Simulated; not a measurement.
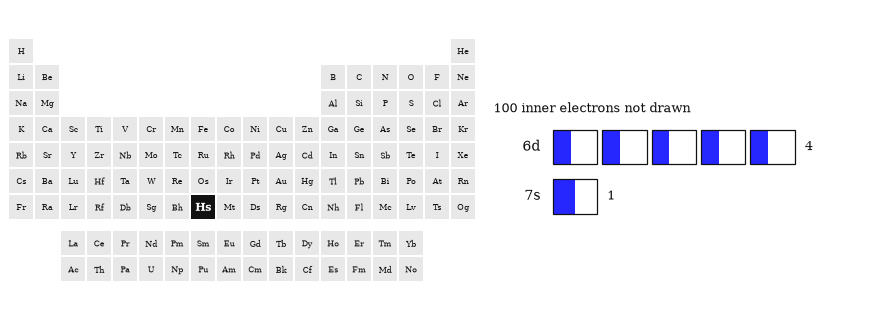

Left, the place of hassium in the periodic table; right, the outer shells as the input fills them: a box for each of the 2l + 1 orbitals, shaded by the share of the shell that is filled, with the electron count at the right.

Atomic calculation, with input and output: Hs³⁺

Hs³⁺ (Z = 108, 105 electrons) in the configuration [Rn] 5f14 6d4 7s1 (6d3/2: 4). Computed at this level: Dirac Kohn-Sham, PBEsol, spin-unpolarised, spherical densities, finite nucleus (the in-house radial solver).

## Input
```
Z 108
configuration [Rn] 5f14 6d4 7s1
relativity Dirac
functional pbe_sol,pbe_sol
spin unpolarised
j_filling energy
nucleus finite rms 5.9666 fm
c 137.035999084
mesh_step 0.03
max_iterations 75
```

Energies in input and log are in hartree, lengths in bohr (the nuclear radius in fm).

Hardware: 1 thread of Arm Neoverse V2, 23 GiB of memory available, shared host.

Launched within a batch (the task file carries these settings):
```bash
python <driver script> task.json out
```

## Log
```
1s1/2   1   2.0000       -6374.20668675
2s1/2   1   2.0000       -1273.10286454
2p1/2   1   2.0000       -1238.34596863
2p3/2   1   4.0000        -913.94822111
3s1/2   1   2.0000        -338.13444269
3p1/2   1   2.0000        -321.31238780
3p3/2   1   4.0000        -243.55015776
3d3/2   1   4.0000        -217.10943473
3d5/2   1   6.0000        -203.21055199
4s1/2   1   2.0000         -95.11424665
4p1/2   1   2.0000         -86.99318970
4p3/2   1   4.0000         -65.17042806
4d3/2   1   4.0000         -52.46332149
4d5/2   1   6.0000         -48.80359002
4f5/2   1   6.0000         -32.08280267
4f7/2   1   8.0000         -31.02312818
5s1/2   1   2.0000         -24.40326464
5p1/2   1   2.0000         -20.85675987
5p3/2   1   4.0000         -14.79670673
5d3/2   1   4.0000          -9.62020865
5d5/2   1   6.0000          -8.74573714
5f5/2   1   6.0000          -2.77774847
5f7/2   1   8.0000          -2.61233813
6s1/2   1   2.0000          -4.94577010
6p1/2   1   2.0000          -3.75019052
6p3/2   1   4.0000          -2.61512449
6d3/2   1   4.0000          -1.28532450
6d5/2   1   0.0000          -1.19450732
7s1/2   1   1.0000          -1.21449696
Etot -42849.59719041936
Ekin 58819.53574463277
Encl -116391.87218956613
Eh 15364.701632814074
Exc -641.9623783000751
err 9.477807345341467e-09
it 15
```

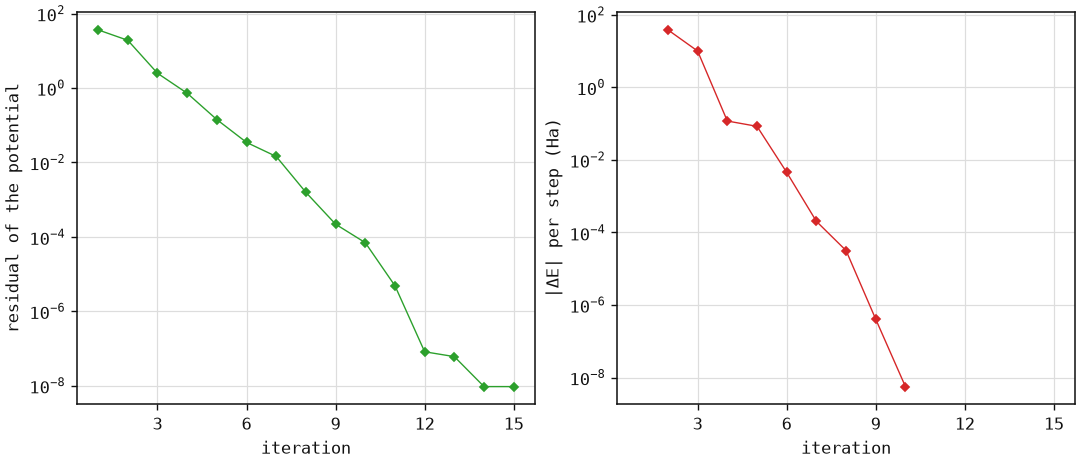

Convergence: residual of the potential and change of the energy from step to step (the smallest changes aren't drawn) against the iteration. The residual falls almost steadily, with no more than small rises or pauses. It goes from 37 to 9.5×10⁻⁹ in 15 steps.

## What the run reported

```tsv
quantity	value
outcome	converged
total energy	−42849.5972 hartree
kinetic energy	58819.5357 hartree
electron–nucleus energy	−116391.8722 hartree
Hartree energy	15364.7016 hartree
exchange–correlation energy	−641.962378 hartree
radius at density 0.001 e/bohr³	3.75 bohr
SCF iterations	15
```

## What is odd here

A numerical setting was moved from its usual value: mesh step h = 0.03. The program ran to the end. Its total energy differs from that of the same run with the usual input (−42849.59723 hartree) by +4.0×10⁻⁵ hartree, a small shift.

Cost: of two timed runs behind this, the shorter took 0.06 s of wall time and the longer 0.21 s, on one thread of Arm Neoverse V2. The machines were shared with other jobs, which can slow a run.
